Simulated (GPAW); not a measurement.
# Ag chain with one S atom in line: current against bias, fitted and tested on a withheld row

System: Ag chain with one S atom in line, 12 Ag and 1 S in the cell. Cell as run: a = 9.000, b = 9.000, c = 33.803 Å, angles 90.0, 90.0, 90.0°, 13 atoms. From the study “The basis that the transmission of a Ag chain with one S atom in line needs”.

Method: GPAW LCAO, PAW setups; Landauer transmission from Green's functions with principal layers (ASE), zero bias; GPAW LCAO, PAW setups; Landauer transmission from Green's functions with principal layers (ASE), zero bias (GPAW 26.7.0). Settings shared by all rows: DZP basis, PBE, grid spacing 0.2 Å, smearing width 0.1 eV, energies (-3, 3, 0.075) eV, broadening 0.0001 eV, 1×1×3 SCF mesh, 11 k-points along the leads, period 10.64 Å, temperature 300 K. The geometry was built from estimated bond lengths and not relaxed, so the numbers describe this model structure. The currents use the zero-bias T(E) throughout, which holds only while the bias is small against the distance to the nearest feature.

Current through one cell, from the zero-bias transmission. not self-consistent under bias; the bias window is split evenly.

The table, with one value held back:

```
bias (V)  current (μA)
     0.1          2.75
     0.2          5.48
     0.5             ?
       1         24.76
     1.5         34.45
       2         42.79
```

**Question.** Fit the rows given and predict the current at bias = 0.5 V.

**Law.** With a transmission fixed at zero bias and a window split evenly, the current is odd in the bias: the first term is the conductance and the next ones follow the change of the transmission across the window. In symbols, I = c1 V + c3 V³ + c5 V⁵, with current in μA.

**Fit.** Least squares on 5 rows gives c1 = 26.8321, c3 = -2.2065 and c5 = 0.212.

```
bias (V)  computed     fit  computed − fit
     0.1      2.75   2.681           0.069
     0.2      5.48   5.349           0.131
       1     24.76  24.838          -0.078
     1.5     34.45  34.411           0.039
       2     42.79  42.796          -0.006
```

In this fit the linear term is a conductance of 0.346 G₀ (G₀ = 77.48 μS).

**Prediction.** At bias = 0.5 V the law predicts 13.147 μA. The computed value is 13.34 μA, 0.193 above the prediction (1.5 % of it). The row lies between fitted rows, so this is an interpolation. The miss is 2.5 times the rms residual of the fit, 0.077.

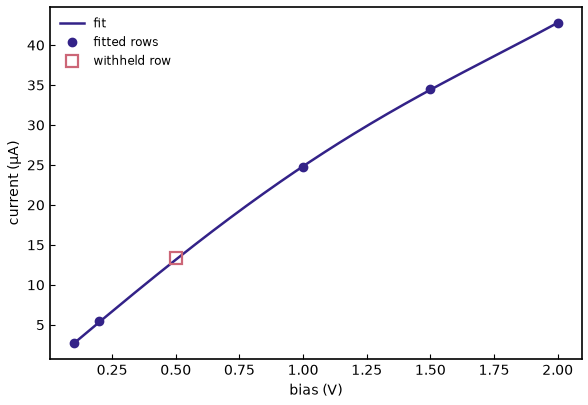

The rows, the fitted law and the withheld row.

The run (GPAW, transmission, PBE, LCAO, Ag12S, 13 atoms, k-mesh 1×1×3, basis dzp, transverse mesh 1×1) took 85 s on 1 thread of Arm Neoverse V1, shared host.

[Logs are printed without paths, hosts, clocks, repeated set-up lines and the standing remarks that a program may print on its own settings, such as how far it seeks lower states.]

[Hosts, paths, dates, database ids (printed as entryN), source tags and the programs' standing remarks are cut or masked in the printed files.]
